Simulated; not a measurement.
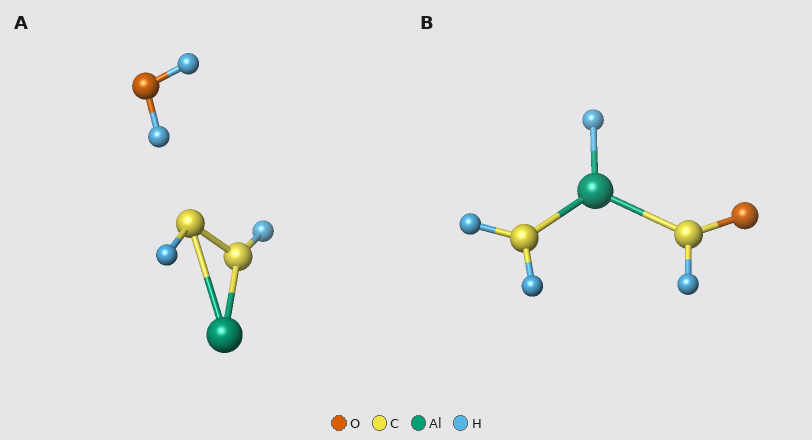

2 stationary structures of one formula. The species has charge −1 and is a spin singlet. Geometries: PBE0-D4/def2-TZVPD. Electronic energies: RHF-CCSD(T) (frozen core)/def2-TZVPPD, without zero-point energy. No frequency run is at hand to confirm each as a minimum. Each is one conformer, not always the lowest.

Rank them by energy, lowest first.

B is lowest (Cs); A lies 59.2 kJ/mol above it (C1).

Of two timed runs behind this (CCSD(T)/def2-TZVPPD; inputs of 8 atoms), the shorter took 98 s of wall time and the longer 1.8 min, on 2 threads of Arm Neoverse V2. The hosts were shared with other jobs. The program was a development build.
